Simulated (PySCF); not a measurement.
# C₄H₁₄FNSi₂: what the fields show

```xyz
22

C     3.2027    1.2992    0.2959
Si    2.0606   -0.2159    0.3142
C     0.3224    0.3339   -0.2404
C    -0.7861   -0.7024   -0.0418
C    -0.5908   -1.8590   -1.0031
F    -1.5417   -2.8348   -0.8013
Si   -2.5176    0.0765   -0.2744
N    -2.5830    1.3409    0.8986
H     2.8430    2.0778    0.9618
H     3.2772    1.7287   -0.6988
H     4.2057    1.0337    0.6140
H     1.9819   -0.7669    1.6752
H     2.6213   -1.2414   -0.5790
H     0.3393    0.6278   -1.2925
H     0.0490    1.2322    0.3169
H    -0.7056   -1.1109    0.9711
H     0.3809   -2.3467   -0.8687
H    -0.6974   -1.5352   -2.0437
H    -3.5535   -0.9572   -0.1754
H    -2.5922    0.7605   -1.5691
H    -2.3441    1.1265    1.8542
H    -3.3824    1.9523    0.8837
```

Geometry: GFN2-xTB.

The calculation used PySCF, PBE0/pcSseg-1, SCF density, gas phase, non-relativistic.

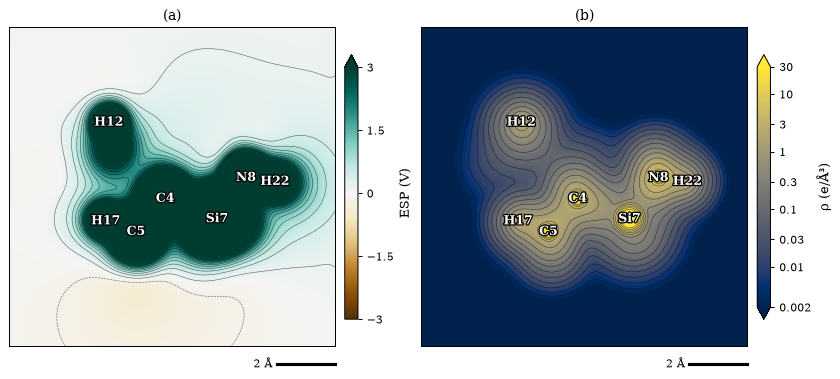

Figure 1. (a) molecular electrostatic potential; (b) total electron density on the plane of atoms C4, C5 and H17.

Describe what can be read from this map.

Answer.
- The plane passes through C, Si, N and H nuclei.
- C–C (1.52 Å): ρ is about 1.7 e/Å³ halfway.
- Si–N (1.73 Å): ρ is about 1.1 e/Å³ halfway.
- C–Si (1.91 Å): ρ is about 0.92 e/Å³ halfway.
- N–H (1.01 Å): ρ at the midpoint is about 2.8 e/Å³.
- C–H (1.10 Å): ρ at the midpoint is about 2.1 e/Å³.
- In this plane, outside the dense part of the molecule, the potential is most negative (−0.4 V) near F6, which lies off the plane.

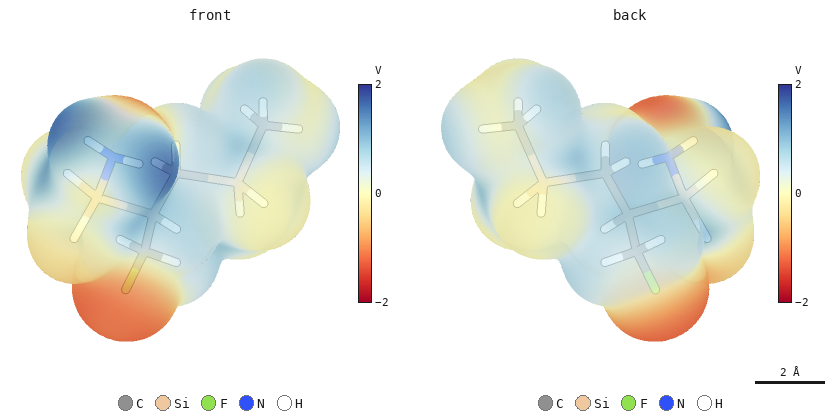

Figure 2. The electrostatic potential painted on the density surface at 0.002 e/bohr³, seen from the front and from behind; the colour scale runs from red (negative) to blue (positive).

Which sites attract a positive test charge, and which a negative one?

Answer. A positive charge is drawn to the negative regions and a negative charge to the positive ones. The most negative region (about −1.2 V) lies over F6 and N8, the most positive (about +1.6 V) over H21 and H22.

Cost: the PBE0/pcSseg-1 NMR shielding run behind this (22 atoms in its input) took 93 s of wall time on one thread of Arm Neoverse N1, with a peak memory of 1 GiB. The host was shared with other jobs.
